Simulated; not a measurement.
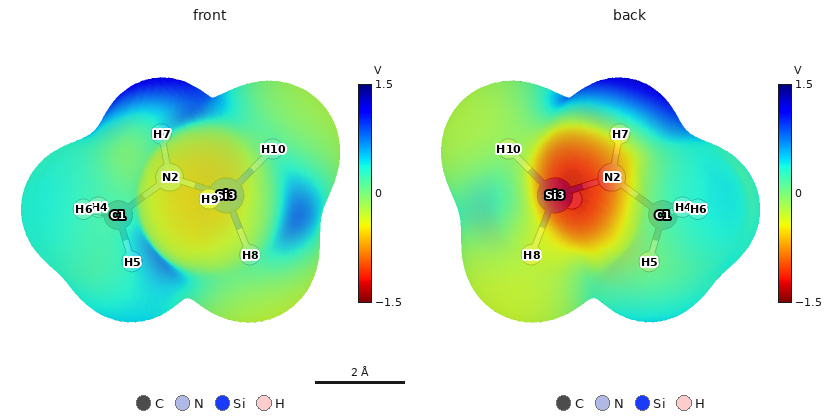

The picture shows: CH₇NSi (SMILES CN[SiH3]). The electrostatic potential painted on the density surface at 0.001 e/bohr³, seen from the front and from behind; the colour scale runs from red (negative) to blue (positive).

Geometry: PBE0-D4/def2-TZVP.

Computed with isolated molecule in a Gaussian basis; Kohn-Sham density functional theory, functional PBE0-DH.

```json
{"atom": "C", "x (Å)": "-1.0742", "y (Å)": "0.5509", "z (Å)": "-0.6868"}
{"atom": "N", "x (Å)": "0.3290", "y (Å)": "0.2414", "z (Å)": "-0.5160"}
{"atom": "Si", "x (Å)": "0.9294", "y (Å)": "-0.6831", "z (Å)": "0.7988"}
{"atom": "H", "x (Å)": "-1.3081", "y (Å)": "0.7331", "z (Å)": "-1.7395"}
{"atom": "H", "x (Å)": "-1.6776", "y (Å)": "-0.3040", "z (Å)": "-0.3694"}
{"atom": "H", "x (Å)": "-1.4093", "y (Å)": "1.4221", "z (Å)": "-0.1082"}
{"atom": "H", "x (Å)": "0.9460", "y (Å)": "0.9229", "z (Å)": "-0.9275"}
{"atom": "H", "x (Å)": "0.2108", "y (Å)": "-1.9857", "z (Å)": "0.8307"}
{"atom": "H", "x (Å)": "0.7531", "y (Å)": "-0.0638", "z (Å)": "2.1490"}
{"atom": "H", "x (Å)": "2.3839", "y (Å)": "-0.8850", "z (Å)": "0.5718"}
```

### Where is the surface potential most negative and most positive?

The most negative region (about −1.2 V) lies over N2, the most positive (about +1.2 V) over H7. N2 is a likely acceptor of a hydrogen bond.

### What dipole moment does the calculation give?

Its dipole moment is 1.09 D.

Time and hardware: the run behind this (10 atoms in its input) took 8.4 s on one thread of Arm Neoverse N1. Launch command: `dft run run.yaml --threads 1 --pin off --max-ram 2610MiB --events-out events.jsonl --progress --plain --runs-dir runs`. The host was shared with other jobs. The program was a development build.
